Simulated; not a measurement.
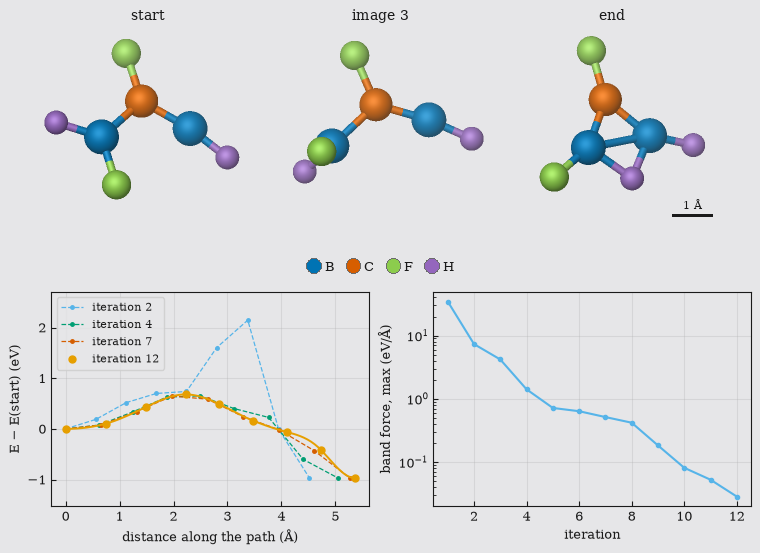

A search for the minimum-energy path of CH$_{2}$B$_{2}$F$_{2}$ by the nudged elastic band. Images are numbered from 0 (start) to 8 (end). The plot follows the band through its iterations. The picture is a ball-and-stick view, seen at a tilt.

Theory: RKS PBE0/def2-SVP. Run with 7 movable images; climbing image; force threshold 0.05 eV/Å; iteration limit 60; starting path through a guess of the saddle point.

**Did the band converge, and can the barrier be trusted?**

The result is final at these settings. The band converged in 12 iterations. The largest component of the band force went from 35 to 0.028 eV/Å. The climbing image converged on the top of the path. Its vibrational analysis gives one imaginary mode (240i cm⁻¹), as a transition state must have. The first iteration put the highest image at 8.88 eV. The energy climbs by 0.68 eV to image 3 and then falls by 1.65 eV, so the end point sits at −0.97 eV.

The run took about 4 core-minutes on a shared host.
